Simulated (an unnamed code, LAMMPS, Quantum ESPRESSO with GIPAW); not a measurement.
# From local structure to NMR parameters in Si11B4O28

The model is an amorphous boron-doped silica of 43 atoms, Si11B4O28, relaxed by DFT.

```
Si B O
1.0
     8.94006    0.22199   -0.09775
     0.22199    8.31874   -0.09749
    -0.09775   -0.09749    8.15737
Si B O
11 4 28
Direct
  0.84599 0.87956 0.43916
  0.07192 0.96918 0.20855
  0.24255 0.90703 0.88033
  0.40648 0.54518 0.12831
  0.32517 0.00722 0.44427
  0.51665 0.20427 0.24953
  0.13600 0.46840 0.88900
  0.57485 0.73040 0.89797
  0.70766 0.19297 0.59011
  0.69926 0.07018 0.93637
  0.52503 0.72700 0.42303
  0.66317 0.52092 0.63291
  0.97503 0.21509 0.02473
  0.27108 0.20281 0.73155
  0.03751 0.73681 0.68905
  0.42524 0.37237 0.21379
  0.74819 0.37824 0.64598
  0.16394 0.94916 0.38124
  0.40034 0.06337 0.27457
  0.26497 0.09976 0.86064
  0.83912 0.05751 0.53580
  0.56863 0.55021 0.49990
  0.24602 0.54949 0.02782
  0.13278 0.85740 0.72626
  0.55183 0.57777 0.01664
  0.93675 0.75095 0.55909
  0.67972 0.87714 0.95762
  0.66811 0.64365 0.74852
  0.41309 0.68945 0.26720
  0.60560 0.21297 0.42453
  0.04301 0.16071 0.16695
  0.30537 0.15608 0.57480
  0.42476 0.86035 0.52992
  0.91632 0.88848 0.25555
  0.61959 0.16381 0.09104
  0.24216 0.36390 0.76042
  0.87363 0.12030 0.94122
  0.15746 0.88284 0.05256
  0.40399 0.80842 0.87020
  0.62956 0.12343 0.75479
  0.00964 0.36011 0.96526
  0.04070 0.60139 0.78117
  0.68121 0.81313 0.39221
```

Atoms are numbered through the whole cell, in this order.

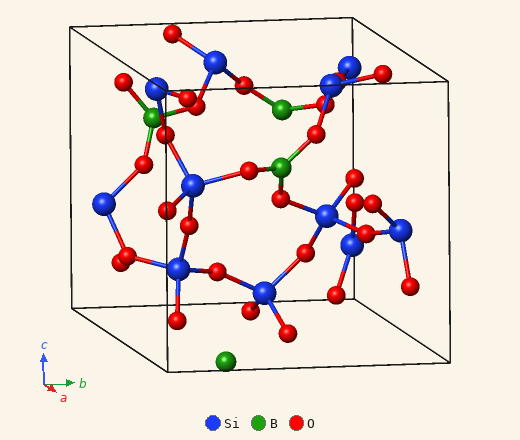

The relaxed model (silicon blue, boron green, oxygen red). Bonds to atoms that aren't drawn are left out.

```csv
atom,surroundings,further,mean bond (Å),bridge angle (°)
B12,B[3],next 3 Si,1.378,133
B13,B[3],next 3 Si,1.375,138
B14,B[3],next 3 Si,1.370,139
B15,B[3],next 3 Si,1.374,143
O16,bridging Si-O-Si,-,1.613,152
O17,bridging B-O-Si,-,1.517,130
O18,bridging Si-O-Si,-,1.618,132
O19,bridging Si-O-Si,-,1.634,129
O20,bridging B-O-Si,-,1.508,136
O21,bridging Si-O-Si,-,1.653,136
O22,bridging B-O-Si,-,1.508,126
O23,bridging Si-O-Si,-,1.637,149
O24,bridging B-O-Si,-,1.504,137
O25,bridging Si-O-Si,-,1.641,128
O26,bridging B-O-Si,-,1.509,144
O27,bridging Si-O-Si,-,1.637,142
O28,bridging B-O-Si,-,1.501,143
O29,bridging Si-O-Si,-,1.634,134
O30,bridging Si-O-Si,-,1.620,170
O31,bridging B-O-Si,-,1.508,124
O32,bridging B-O-Si,-,1.492,146
O33,bridging Si-O-Si,-,1.637,122
O34,bridging Si-O-Si,-,1.638,127
O35,bridging Si-O-Si,-,1.625,162
O36,bridging B-O-Si,-,1.502,134
O37,bridging B-O-Si,-,1.511,143
O38,bridging Si-O-Si,-,1.634,147
O39,bridging Si-O-Si,-,1.634,167
O40,bridging Si-O-Si,-,1.657,132
O41,bridging B-O-Si,-,1.495,147
O42,bridging B-O-Si,-,1.497,149
O43,bridging Si-O-Si,-,1.632,157
```

Q: Estimate the NMR parameters of these atoms (PBE; GIPAW shieldings, PAW field gradients).

To turn shieldings into shifts, lines fitted to measured solids are used. 17O: δ = (263.5 − σ) / 1.182, zero at liquid water, fitted to 7 measured sites in Al2O3, Li2SO4·H2O, MgO, Na2Si2O5 and SiO2, with a scatter of 5.0 ppm (standard error over the points kept); 11B: δ = (94.1 − σ) / 0.982, zero at BF3·OEt2, fitted to 4 measured sites in BN, Ca(BH4)2, CaB2Si2O8 and Na2Al2B2O7, with a scatter of 0.19 ppm (standard error over the points kept). Those crystals were relaxed in atoms and cell by the unnamed code on the PAW set used for this model (soft_1). The σ that goes into the lines is σ_iso plus the shape term of a spherical sample, 6.9 ppm here. NaBH4 (an ordered model of a disordered phase, 8 ppm off the line) was left out of the boron fit.

σ_iso holds no macroscopic shape term. C_Q is for 17O and 11B.

```csv
atom,σ_iso (ppm),span (ppm),δ_iso (ppm),C_Q (MHz),η_Q
B12,73.9,11.1,13.6,2.53,0.07
B13,75.5,14.5,11.9,2.53,0.11
B14,76.3,6.7,11.1,2.37,0.13
B15,77.3,8.0,10.1,2.32,0.09
O16,213.3,-,36.7,-6.36,0.15
O17,179.2,-,65.6,-6.68,0.62
O18,196.6,-,50.8,-5.36,0.24
O19,195.2,-,52.0,-5.34,0.37
O20,174.7,-,69.3,-6.12,0.31
O21,197.0,-,50.5,-6.70,0.36
O22,157.8,-,83.6,-5.70,0.37
O23,208.4,-,40.8,-6.86,0.10
O24,167.2,-,75.7,-6.18,0.27
O25,191.1,-,55.5,-5.63,0.32
O26,184.5,-,61.1,-6.84,0.36
O27,210.0,-,39.5,-6.71,0.22
O28,167.7,-,75.3,-6.67,0.54
O29,196.2,-,51.1,-5.95,0.28
O30,201.2,-,46.9,-6.99,0.16
O31,160.4,-,81.5,-5.46,0.50
O32,184.2,-,61.3,-6.55,0.35
O33,190.5,-,55.9,-5.50,0.54
O34,195.6,-,51.7,-5.72,0.27
O35,216.5,-,34.0,-6.85,0.09
O36,176.4,-,67.9,-5.96,0.52
O37,179.1,-,65.6,-6.91,0.59
O38,208.9,-,40.4,-6.79,0.05
O39,197.4,-,50.1,-7.19,0.13
O40,192.6,-,54.2,-6.46,0.36
O41,191.3,-,55.3,-6.91,0.64
O42,182.8,-,62.5,-6.85,0.44
O43,207.0,-,42.0,-6.80,0.11
```

A cell this small, quenched at 100 K/ps, samples local units but gives no reliable shares of them. Strain and the lack of motion tend to raise the couplings of tetrahedral and modifier sites above measured ones. In tests on four oxide crystals this set-up gave field gradients 4 to 9 % above those of a second PAW code at oxygen, and 6 % below at Al in corundum. The response used a single k-point, (¼, ¼, ¼). In tests on three oxide cells of about 25 atoms that left errors of 1 to 3.5 ppm on Si and Al, under 1 ppm on B, Li and H and 5 to 12 ppm on O (r.m.s., against a shifted 2×2×2 mesh); other nuclei were not tested. Spans missed by up to 10 ppm on Si and Al and by tens of ppm on O, so none are given for anions.

Wall times in the study that this comes from, which may hold more runs than are used here (PBE, Si11B4O28, 43 atoms), on shared hosts:

| program | run | k-mesh | cutoff | hardware | wall time |
| --- | --- | --- | --- | --- | --- |
| unnamed code | SCF and fields at the nuclei | 2×2×2 | 420 eV | 5 threads of Intel Xeon at 2.30GHz | 20 s |

Each time is that of one step. Some steps read the files of earlier runs, which need not all be listed here.

[Logs are printed without paths, hosts, clocks, repeated set-up lines and the standing remarks that a program may print on its own settings, such as how far it seeks lower states.]

[Hosts, paths, dates, database ids (printed as entryN), source tags and the programs' standing remarks are cut or masked in the printed files.]

[Where a shifted k mesh is named, it is that of the shielding runs; field gradients and relaxations by the unnamed code can have run on the unshifted mesh.]

[This study's Quantum ESPRESSO runs used a patched development version (8.0dev).]
